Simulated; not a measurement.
## Hf2CCl2 MXene monolayer in a perpendicular field

Wanted: the out-of-plane response of the Hf2CCl2 MXene monolayer. A positive field points along +c.

Method: plane-wave DFT, PBE-D3(BJ), built-in PAW.

### 1. Set-up

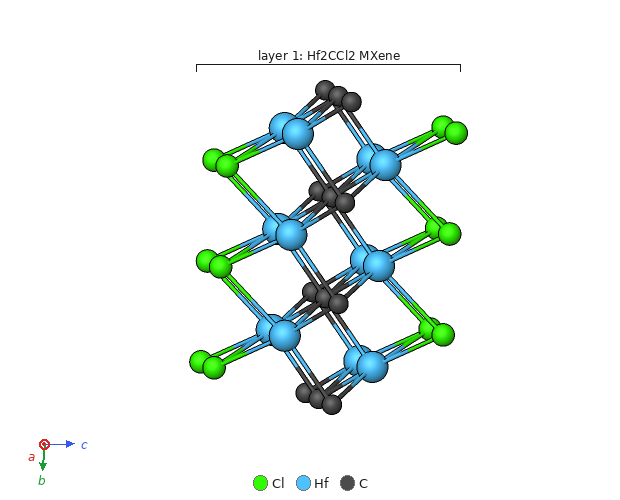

Start, viewed from the side, with the c axis across the page; chlorine green, hafnium blue, carbon dark grey. 2×3×1 cells are drawn. Some periodic images of atoms are drawn too.

The cell holds 5 atoms: 2 Cl, 2 Hf and 1 C. Cell: a = 3.289 Å, b = 3.289 Å, c = 43.233 Å, α = 90.0°, β = 90.0°, γ = 120.0°. Vacuum lies along c.

### 2. Relaxation

The starting cell is a guess, so the in-plane lattice and the atoms are relaxed first, with the slab cut off from its images along the normal.

input.yaml reads:

```yaml
crystal:
  lattice:
    - [3.289, 0.0, 0.0]
    - [-1.6445, 2.848357553, 0.0]
    - [0.0, 0.0, 43.2328385146]
  atoms:
    - { symbol: Cl, position: [0.3333333333, 0.6666666667, 0.4290719887] }
    - { symbol: Hf, position: [0.6666666667, 0.3333333333, 0.4699822677] }
    - { symbol: C, position: [0.0, 0.0, 0.5] }
    - { symbol: Hf, position: [0.3333333333, 0.6666666667, 0.5300177323] }
    - { symbol: Cl, position: [0.6666666667, 0.3333333333, 0.5709280113] }
  periodic: [true, true, false]
kpoints:
  mp_grid: { grid: [12, 12, 1] }
hamiltonian:
  xc: pbe
  dispersion: d3bj
scf:
  occupations: { method: fermi_dirac, width: 0.05 }
  convergence: { dr2_threshold: 1.0e-09 }
relax:
  f_tol: 0.004
  max_steps: 90
  cell: {}
output:
  write_potential: true
  write_density: true
  volumetric_format: npy
```

Run with:

```sh
> dft run input.yaml --threads 2 --pin off --max-ram 3072MiB --backend cpu --events-out ev --progress --plain --runs-dir out
```

Numbers of over 12 decimals in the logs are rounded to 6 here.

Output:

```text
Warning: relax.cell: scf.convergence.dr2_threshold = 1e-9 eV is looser than the 1.92109318284e-10 eV advised for a relaxation that steers and ends on the stress (1e-10 eV for each atom of the cell: 5, times the square of relax.cell.stress_2d_tol = 0.05 N/m over 16.1 Å (the atoms' height at the walk's start and 5 Å past either face), 3.099e-2 GPa, over a crystal's default 0.05). What an SCF threshold leaves in a stress goes as its square root, and in the free energy as the threshold itself, and one threshold admits the most on a small cell: [figures from the program's tests cut] Set scf.convergence.dr2_threshold to 1.92109318284e-10 eV or tighter. [rest of the remark cut]
Engine: dft, aarch64-unknown-linux-gnu
Pseudopotentials: kind: paw
Pseudopotential: Cl, paw, valence charge 7, recommended cutoff 420 eV (normal), Cl.paw
Pseudopotential: Hf, paw, valence charge 26, recommended cutoff 420 eV (normal), Hf.paw
Pseudopotential: C, paw, valence charge 4, recommended cutoff 420 eV (normal), C.paw
Functional definition: PBE
  parameter kappa = 0.804
  parameter beta = 0.066725
  exchange = pbe_x(kappa = kappa, mu = beta*pi^2/3)
  correlation = pbe_c(beta = beta)
Crystal: 5 atoms, lattice volume = 405.016 Å³
Basis set: ecut = 420 eV, 8101 PW (Γ), exchange–correlation on 48×48×600 points (8 copies of the dense FFT grid, shifted against one another)
Bands: 42, of which v1, the nominal top of the filled ones, is band 35 counted from 1 (34 counted from 0)
Symmetry: 12 space group operations
Space group: P-3m1 (ITA 164), of the structure as read, at distance tolerance 7.4e-5 Å
k-points: 19 of 144
Non-local potential: Cl, projectors of the file, l = 0: 2, l = 1: 2, l = 2: 2
Non-local potential: Hf, projectors of the file, l = 0: 3, l = 1: 2, l = 2: 2, l = 3: 3
Non-local potential: C, projectors of the file, l = 0: 2, l = 1: 2, l = 2: 1
PAW form: soft (Blöchl's): semilocal exchange-correlation on the pseudo side does not see the compensation charge
PAW one-centre angular grid: Cl, 110 points (default); XC on 64 Gauss nodes
PAW one-centre angular grid: Hf, 590 points (default); XC on 64 Gauss nodes
PAW one-centre angular grid: C, 110 points (default); XC on 64 Gauss nodes
Initial density: superposition of atomic densities (neutral atoms: chi_scale 0, normalization atom), corrected by the library's trained network
Initial wavefunctions: pseudopotential atomic-orbital guess
Functional: x = pbe(κ = 0.804, μ = 0.219515), c = pbe(β = 0.066725)
SCF iter   1: F=—  HF=-33860.885704 eV  |F-HF|=—  |Δ(HF+E_count)|=         —  Δρ=2.13e-3  dr2=7.08e-2  ethr=1.77e-3  ⟨swp⟩=13.8  Hψ=5220  notcnv=0  defer=3
preconditioner: auto → LDOS  [insulator: Δε(μ)=0.141 eV  Ē_g=16.804 eV  σ=0.050 eV  W_gap=0.56  n_scr=28 (ndim 8)  ℏωp=15.0 eV  f_vac=0.783  D(μ)=1.47/eV (n_scr^D=10)  ε∞_Penn≈1.8  β→1.0]
SCF iter   2: F=—  HF=-33860.879908 eV  |F-HF|=—  |Δ(HF+E_count)|=   5.80e-3  Δρ=1.93e-3  dr2=2.61e-2  ethr=1.01e-4  ⟨swp⟩=4.1  Hψ=1963  notcnv=0  defer=31
SCF iter   3: F=—  HF=-33860.874485 eV  |F-HF|=—  |Δ(HF+E_count)|=   5.42e-3  Δρ=2.92e-4  dr2=7.67e-4  ethr=3.72e-5  ⟨swp⟩=3.0  Hψ=1325  notcnv=0  defer=31
SCF iter   4: F=—  HF=-33860.874501 eV  |F-HF|=—  |Δ(HF+E_count)|=   1.54e-5  Δρ=8.34e-5  dr2=3.34e-5  ethr=1.10e-6  ⟨swp⟩=3.3  Hψ=1870  notcnv=0  defer=31
SCF iter   5: F=—  HF=-33860.874515 eV  |F-HF|=—  |Δ(HF+E_count)|=   1.43e-5  Δρ=3.78e-5  dr2=3.28e-6  ethr=4.78e-8  ⟨swp⟩=3.3  Hψ=1874  notcnv=0  defer=31
SCF iter   6: F=—  HF=-33860.874314 eV  |F-HF|=—  |Δ(HF+E_count)|=   2.01e-4  Δρ=1.52e-5  dr2=9.23e-7  ethr=4.68e-9  ⟨swp⟩=3.6  Hψ=2092  notcnv=0  defer=31
SCF iter   7: F=—  HF=-33860.874314 eV  |F-HF|=—  |Δ(HF+E_count)|=   1.91e-7  Δρ=4.90e-6  dr2=6.67e-8  ethr=1.32e-9  ⟨swp⟩=3.5  Hψ=1931  notcnv=0  defer=31
SCF iter   8: F=—  HF=-33860.874314 eV  |F-HF|=—  |Δ(HF+E_count)|=   1.55e-7  Δρ=1.68e-6  dr2=7.72e-9  ethr=9.52e-11  ⟨swp⟩=3.4  Hψ=1897  notcnv=0  defer=31
SCF iter   9: F=-33860.874314 eV  HF=-33860.874314 eV  |F-HF|=4.37e-9  |Δ(HF+E_count)|=   4.22e-8  Δρ=3.44e-7  dr2=2.93e-10  ethr=1.43e-12  ⟨swp⟩=16.4  Hψ=8953  notcnv=0
SCF 1 converged in 9 iterations: F = -33860.874314 eV  dr2 = 2.93e-10
  greatest PAW one-centre occupation: 0.998 electrons in one spin orbital (limit 2), on the Hf atom at site 3 (counted from 0), in its partial waves of l = 0
relax step   1: F+E_penalty+E_count = -33860.87431403 eV  Δ(F+E_penalty+E_count) = +0.000e0 eV  max|allowed force component| = 2.087e0 eV/Å  Δτ_max = 0.0000 Å  P = +2.837 N/m  Ω = 405.016 Å³  fix = [c, alpha, beta]  reactions: c +0.000 N/m  (9 SCF iters, accepted)
Crystal: 5 atoms, lattice volume = 418.367 Å³
Basis set: ecut = 420 eV, 8293 PW (Γ), exchange–correlation on 48×48×600 points (8 copies of the dense FFT grid, shifted against one another)
Initial density: handed on by an earlier stage of this run
Initial wavefunctions: those handed on with the density
iter 1 solved again at ethr=2.94e-4 eV; its pass at ethr=3.10e-3 eV (dr2=2.06e-1 eV) is discarded
SCF iter   1: F=—  HF=-33861.025256 eV  |F-HF|=—  |Δ(HF+E_count)|=         —  Δρ=7.90e-3  dr2=2.09e-1  ethr=2.94e-4  ⟨swp⟩=3.7  Hψ=6126  notcnv=0
preconditioner: auto → LDOS  [metal: Δε(μ)=0.067 eV  Ē_g=16.843 eV  σ=0.050 eV  W_gap=0.30  n_scr=26 (ndim 8)  ℏωp=14.7 eV  f_vac=0.791  D(μ)=0.63/eV (n_scr^D=6)  β→1.0]
SCF iter   2: F=—  HF=-33861.078127 eV  |F-HF|=—  |Δ(HF+E_count)|=   5.29e-2  Δρ=7.32e-3  dr2=3.52e-1  ethr=2.94e-4  ⟨swp⟩=5.9  Hψ=2478  notcnv=0  defer=6
SCF iter   3: F=—  HF=-33860.984468 eV  |F-HF|=—  |Δ(HF+E_count)|=   9.37e-2  Δρ=1.10e-3  dr2=5.13e-3  ethr=2.94e-4  ⟨swp⟩=4.3  Hψ=1841  notcnv=0  defer=30
SCF iter   4: F=—  HF=-33860.984221 eV  |F-HF|=—  |Δ(HF+E_count)|=   2.47e-4  Δρ=3.97e-4  dr2=1.53e-3  ethr=7.33e-6  ⟨swp⟩=3.4  Hψ=2027  notcnv=0  defer=29
SCF iter   5: F=—  HF=-33860.983912 eV  |F-HF|=—  |Δ(HF+E_count)|=   3.09e-4  Δρ=1.19e-4  dr2=5.00e-5  ethr=2.18e-6  ⟨swp⟩=2.9  Hψ=1607  notcnv=0  defer=29
SCF iter   6: F=—  HF=-33860.983930 eV  |F-HF|=—  |Δ(HF+E_count)|=   1.83e-5  Δρ=5.23e-5  dr2=1.06e-5  ethr=7.15e-8  ⟨swp⟩=3.8  Hψ=2000  notcnv=0  defer=29
SCF iter   7: F=—  HF=-33860.983930 eV  |F-HF|=—  |Δ(HF+E_count)|=   2.71e-7  Δρ=1.19e-5  dr2=3.42e-7  ethr=1.51e-8  ⟨swp⟩=3.5  Hψ=1823  notcnv=0  defer=29
SCF iter   8: F=—  HF=-33860.983720 eV  |F-HF|=—  |Δ(HF+E_count)|=   2.11e-4  Δρ=3.86e-6  dr2=5.86e-8  ethr=4.88e-10  ⟨swp⟩=3.4  Hψ=2000  notcnv=0  defer=29
SCF iter   9: F=—  HF=-33860.983720 eV  |F-HF|=—  |Δ(HF+E_count)|=   3.13e-8  Δρ=1.19e-6  dr2=5.75e-9  ethr=8.37e-11  ⟨swp⟩=3.0  Hψ=1791  notcnv=0  defer=29
[...]
SCF iter   4: F=—  HF=-33861.163544 eV  |F-HF|=—  |Δ(HF+E_count)|=   1.76e-4  Δρ=1.40e-4  dr2=1.25e-4  ethr=1.73e-6  ⟨swp⟩=3.8  Hψ=2056  notcnv=0  defer=30
SCF iter   5: F=—  HF=-33861.163443 eV  |F-HF|=—  |Δ(HF+E_count)|=   1.01e-4  Δρ=9.73e-5  dr2=2.25e-5  ethr=1.79e-7  ⟨swp⟩=3.1  Hψ=1716  notcnv=0  defer=30
SCF iter   6: F=—  HF=-33861.163457 eV  |F-HF|=—  |Δ(HF+E_count)|=   1.41e-5  Δρ=2.26e-5  dr2=2.46e-6  ethr=3.22e-8  ⟨swp⟩=3.2  Hψ=1871  notcnv=0  defer=30
SCF iter   7: F=—  HF=-33861.163243 eV  |F-HF|=—  |Δ(HF+E_count)|=   2.14e-4  Δρ=7.64e-6  dr2=2.56e-7  ethr=3.51e-9  ⟨swp⟩=3.6  Hψ=1929  notcnv=0  defer=30
SCF iter   8: F=—  HF=-33861.163243 eV  |F-HF|=—  |Δ(HF+E_count)|=   6.94e-8  Δρ=3.18e-6  dr2=4.34e-8  ethr=3.66e-10  ⟨swp⟩=3.1  Hψ=1573  notcnv=0  defer=30
SCF iter   9: F=—  HF=-33861.163243 eV  |F-HF|=—  |Δ(HF+E_count)|=   5.32e-8  Δρ=1.21e-6  dr2=4.14e-9  ethr=6.20e-11  ⟨swp⟩=3.5  Hψ=1828  notcnv=0  defer=30
SCF iter  10: F=-33861.163243 eV  HF=-33861.163243 eV  |F-HF|=8.36e-9  |Δ(HF+E_count)|=   1.08e-8  Δρ=4.22e-7  dr2=3.51e-10  ethr=1.43e-12  ⟨swp⟩=12.3  Hψ=7084  notcnv=0
SCF 3 converged in 10 iterations: F = -33861.163243 eV  dr2 = 3.51e-10
relax step   3: F+E_penalty+E_count = -33861.16324295 eV  Δ(F+E_penalty+E_count) = -1.795e-1 eV  max|allowed force component| = 4.624e-1 eV/Å  Δτ_max = 0.0899 Å  P = +1.022 N/m  Ω = 421.754 Å³  energy of the carried Pulay correction = -1.894e-3 eV  fix = [c, alpha, beta]  reactions: c +0.000 N/m  (10 SCF iters, accepted)
[...]
relax step   4: F+E_penalty+E_count = -33861.17584822 eV  Δ(F+E_penalty+E_count) = -1.261e-2 eV  max|allowed force component| = 7.975e-2 eV/Å  Δτ_max = 0.0300 Å  P = +0.263 N/m  Ω = 426.825 Å³  energy of the carried Pulay correction = -2.453e-3 eV  fix = [c, alpha, beta]  reactions: c +0.000 N/m  (8 SCF iters, accepted)
[...]
relax step   5: F+E_penalty+E_count = -33861.17640529 eV  Δ(F+E_penalty+E_count) = -5.571e-4 eV  max|allowed force component| = 7.308e-3 eV/Å  Δτ_max = 0.0072 Å  P = -0.051 N/m  Ω = 427.476 Å³  energy of the carried Pulay correction = -2.524e-3 eV  fix = [c, alpha, beta]  reactions: c -0.000 N/m  (8 SCF iters, accepted)
[...]
relax step   6: F+E_penalty+E_count = -33861.17642589 eV  Δ(F+E_penalty+E_count) = -2.060e-5 eV  max|allowed force component| = 2.243e-4 eV/Å  Δτ_max = 0.0009 Å  P = -0.001 N/m  Ω = 427.379 Å³  energy of the carried Pulay correction = -2.513e-3 eV  fix = [c, alpha, beta]  reactions: c -0.000 N/m  (7 SCF iters, accepted)
Initial wavefunctions: pseudopotential atomic-orbital guess (no wavefunctions were taken with the density)
iter 1 solved again at ethr=2.48e-7 eV; its pass at ethr=3.10e-3 eV (dr2=1.74e-4 eV) is discarded
SCF iter   1: F=—  HF=-33861.180042 eV  |F-HF|=—  |Δ(HF+E_count)|=         —  Δρ=6.79e-5  dr2=3.79e-6  ethr=2.48e-7  ⟨swp⟩=6.2  Hψ=8913  notcnv=0
preconditioner: auto → LDOS  [insulator: Δε(μ)=0.226 eV  Ē_g=16.790 eV  σ=0.050 eV  W_gap=0.69  n_scr=26 (ndim 8)  ℏωp=14.6 eV  f_vac=0.789  D(μ)=0.78/eV (n_scr^D=6)  ε∞_Penn≈1.8  β→1.0]
SCF iter   2: F=—  HF=-33861.179913 eV  |F-HF|=—  |Δ(HF+E_count)|=   1.29e-4  Δρ=4.41e-5  dr2=1.01e-5  ethr=5.41e-9  ⟨swp⟩=4.3  Hψ=2575  notcnv=0
SCF iter   3: F=—  HF=-33861.179906 eV  |F-HF|=—  |Δ(HF+E_count)|=   6.60e-6  Δρ=1.23e-5  dr2=9.80e-7  ethr=5.41e-9  ⟨swp⟩=3.3  Hψ=1899  notcnv=0
SCF iter   4: F=—  HF=-33861.179906 eV  |F-HF|=—  |Δ(HF+E_count)|=   2.21e-7  Δρ=3.04e-6  dr2=4.36e-8  ethr=1.40e-9  ⟨swp⟩=3.3  Hψ=1862  notcnv=0
SCF iter   5: F=—  HF=-33861.179906 eV  |F-HF|=—  |Δ(HF+E_count)|=   2.93e-8  Δρ=7.32e-7  dr2=1.20e-9  ethr=6.23e-11  ⟨swp⟩=3.2  Hψ=1886  notcnv=0
SCF iter   6: F=-33861.179906 eV  HF=-33861.179906 eV  |F-HF|=4.85e-9  |Δ(HF+E_count)|=   4.09e-8  Δρ=2.02e-7  dr2=9.14e-11  ethr=1.43e-12  ⟨swp⟩=18.1  Hψ=7808  notcnv=0
SCF 7 converged in 6 iterations: F = -33861.179906 eV  dr2 = 9.14e-11
relax step   7: F+E_penalty+E_count = -33861.17990602 eV  Δ(F+E_penalty+E_count) = -3.480e-3 eV  max|allowed force component| = 2.347e-3 eV/Å  Δτ_max = 0.0000 Å  P = +0.047 N/m  Ω = 427.379 Å³  fix = [c, alpha, beta]  reactions: c +0.000 N/m  stress off target by 4.72e-2 N/m on what of the cell is left free  SCF on the basis re-selected at this cell (its energy is not comparable with the rows above)  (6 SCF iters)
basis re-selected at this cell: Δ(F+E_penalty+E_count) = -3.480e-3 eV, ΔP = +0.048 N/m vs the last step (what re-selecting the basis moved, of the pressure what is left beyond the Pulay correction that the steps carried, after the strain that the cell walked since its last selection, with what the two solves' SCF thresholds leave and, on support functions, any second-order correction that the steps lacked; it is no m [...]
WARN: The output density's exchange-correlation potential varies sharply where the density is thin. Do not read a vacuum level from v_tot or v_xc, or from such a field of the output density. On a cell that repeats whose density bears no net charge and no dipole along the vacuum's axis use v_es (v_loc + v_h of the components); under efield.dipole_correction with no amplitude use v_es + v_field, which holds any externa [...]
SCF converged after 6 iterations
Free energy (F): -33861.179906 eV
Harris-Foulkes:  -33861.179906 eV  (|F-HF|=4.85e-9)
Internal energy: -33861.173135 eV  (E = F + TS)
E sigma→0 (E₀):  -33861.176521 eV
Entropy (-TS):   -0.006771 eV (-1.354 meV/atom)
Fermi energy:    -3.884114 eV
--- Per-component energies (eV) ---
  E_band       = -1432.736921
  E_kinetic    = 1261.380342
  E_local      = -407396.608412  (includes V_loc(G=0)·N_el)
  E_nonlocal   = -2404.483120
  E_hartree    = 202549.163137
  E_xc         = -864.518676
  E_vxc        = -839.233736  (∫ρ·V_xc dr)
  E_paw        = -15272.020119  (= ΣΔE_a)
  E_vpaw       = 2847.879981  (= ΣTr[D̂ρ^β])
  E_aug_tail   = 0.000186  (compensation charges beyond the density's cutoff)
  E_ewald      = 188267.216141
  E_disp       = -1.302615  (pairwise vdW)
  E_smearing   = -0.006771  (= −TS)
  E_closure    = 0.000000  (closes the sum)
  Σ components = -33861.179906   (vs F -33861.179906, Δ=0.00e0)
--- Forces (eV/Å), atoms counted from 1 ---
  atom   1  Cl     0.00000000     0.00000000     0.00013570
  atom   2  Hf     0.00000000    -0.00000000     0.00234687
  atom   3  C     -0.00000000     0.00000000     0.00000000
  atom   4  Hf    -0.00000000     0.00000000    -0.00234687
  atom   5  Cl    -0.00000000    -0.00000000    -0.00013570
  max |Σ_I F_I| component: 2.08e-17 eV/Å
--- 2D stress c σ (N/m, compression-positive) ---
        0.047154       0.000000      -0.000000
       -0.000000       0.047154      -0.000000
       -0.000000      -0.000000       0.000000
  P = ½ c Tr σ = 0.0472 N/m
--- Band table (eV; the first three rows and the last of 19) ---
  k-point 0: bands = [... 31 lower, -7.9832, -6.8558, -6.8558, -3.8165, -3.8165, -3.2210, -1.8252, -1.3322, ... 3 higher]
  k-point 1: bands = [... 31 lower, -7.8835, -7.1716, -6.9361, -4.0635, -3.6520, -3.1636, -1.6952, -1.3296, ... 3 higher]
  k-point 2: bands = [... 31 lower, -7.8285, -7.6651, -7.0813, -4.6432, -3.2041, -3.0061, -1.8930, -1.2229, ... 3 higher]
  k-point 18: bands = [... 31 lower, -8.2687, -8.2687, -7.2170, -3.3387, -2.9078, -2.9078, -1.0560, -0.3354, ... 3 higher]
  the weakly bound empty levels are not read free of the cell's end (no_gap_told)
--- Relaxed structure (6 steps of the walk, 6 accepted, 1 SCFs on fresh bases) ---
  F+E_penalty+E_count = -33861.17990602 eV   max|allowed force component| = 2.347e-3 eV/Å   (the final SCF, on the basis selected at the relaxed cell)
  cell:  # Å, volume = 427.3788 Å³
    - [3.378581, 0.0, 0]
    - [-1.689290, 2.925937, 0]
    - [0, 0, 43.2328385146]
  atoms:
    - { symbol: Cl, position: [0.333333, 0.666667, 0.431557] }
    - { symbol: Hf, position: [0.666667, 0.333333, 0.472940] }
    - { symbol: C, position: [0, 0, 0.5] }
    - { symbol: Hf, position: [0.333333, 0.666667, 0.527060] }
    - { symbol: Cl, position: [0.666667, 0.333333, 0.568443] }
```

It took 69 s on 2 threads of Arm Neoverse V2, shared host; peak memory 0.8 GiB.

Step by step:

```
step  energy less that of the first step (eV)  largest force component (eV/Å)  volume (Å³)
   1                                   0.0000                          2.0868       405.02
   2                                  -0.1094                          2.5380       418.37
   3                                  -0.2889                          0.4624       421.75
   4                                  -0.3015                          0.0798       426.83
   5                                  -0.3021                          0.0073       427.48
   6                                  -0.3021                          0.0002       427.38
  7*                                  -0.3056                          0.0023       427.38
```

Relaxation steps marked * repeat the geometry before them on a plane-wave basis chosen anew for their cell, so energy and pressure can jump there.

The run keeps the 12 symmetry operations that it works with, so distortions that break them were not tested.

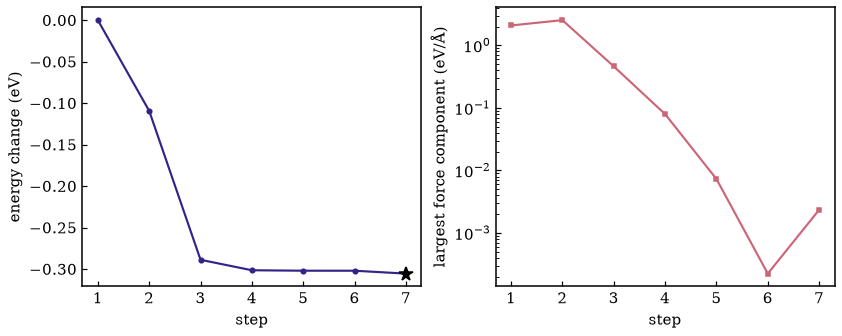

Energy and largest force along the relaxation. Stars mark steps on a basis chosen anew.

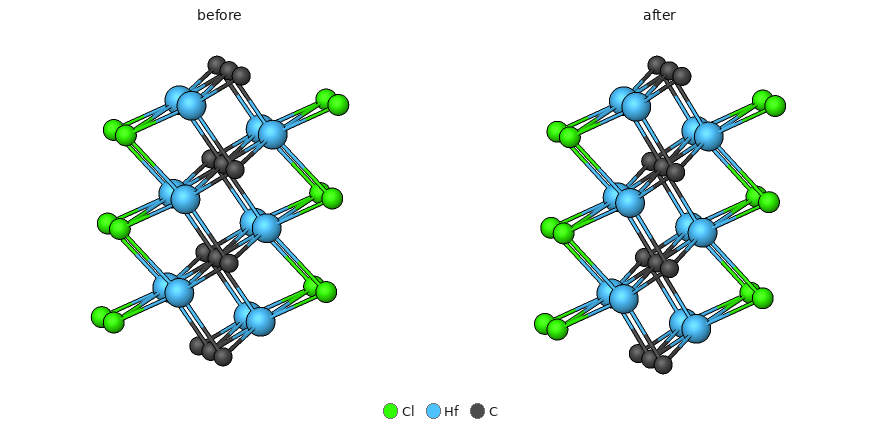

Before and after, at one scale.

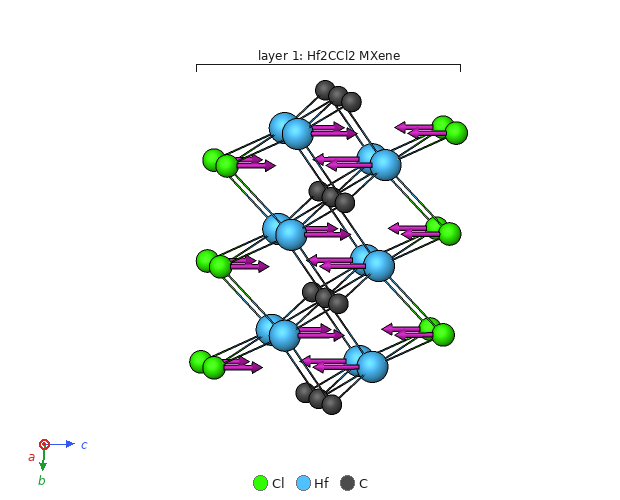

Displacements in the relaxation, exaggerated, measured against the changing cell; the longest in the cell stands for 0.13 Å. 2×3×1 cells are drawn. Some periodic images of atoms are drawn too.

```
cell as run  before  after  change
      a (Å)   3.289  3.379  +2.7 %
      b (Å)   3.289  3.379  +2.7 %
```

The atoms that moved most (Å, along periodic axes as changes of fractional coordinates times the final cell, across vacuum about the mean position):

```
atom     dx     dy      dz  length
 Hf4  0.000  0.000  -0.128   0.128
 Hf2  0.000  0.000   0.128   0.128
 Cl5  0.000  0.000  -0.107   0.107
 Cl1  0.000  0.000   0.107   0.107
```

The relaxed structure:

```cif
data_structure
_symmetry_space_group_name_H-M 'P 1'
_symmetry_Int_Tables_number 1
_cell_length_a 3.3786
_cell_length_b 3.3786
_cell_length_c 43.2328
_cell_angle_alpha 90.000
_cell_angle_beta 90.000
_cell_angle_gamma 120.000
_cell_volume 427.38
loop_
_atom_site_label
_atom_site_type_symbol
_atom_site_fract_x
_atom_site_fract_y
_atom_site_fract_z
_atom_site_occupancy
Cl1 Cl 0.33333 0.66667 0.43156 1
Hf2 Hf 0.66667 0.33333 0.47294 1
C3 C 0.00000 0.00000 0.50000 1
Hf4 Hf 0.33333 0.66667 0.52706 1
Cl5 Cl 0.66667 0.33333 0.56844 1
```

This step gave:

| Property | Result |
| --- | --- |
| energy at zero smearing | -33861.1765 eV |

The lattice constant a goes from 3.289 to 3.379 Å.

(Continued in part 2 of 2.)

[Logs are printed without paths, hosts, clocks, repeated set-up lines and the standing remarks that a program may print on its own settings, such as how far it seeks lower states.]

[Hosts, paths, dates, database ids (printed as entryN), source tags and the programs' standing remarks are cut or masked in the printed files.]

[Maps of the electrostatic potential energy from the program leave out the sawtooth potential of an applied field or a dipole correction, so their vacuum need not be flat; planar profiles and work functions include it.]
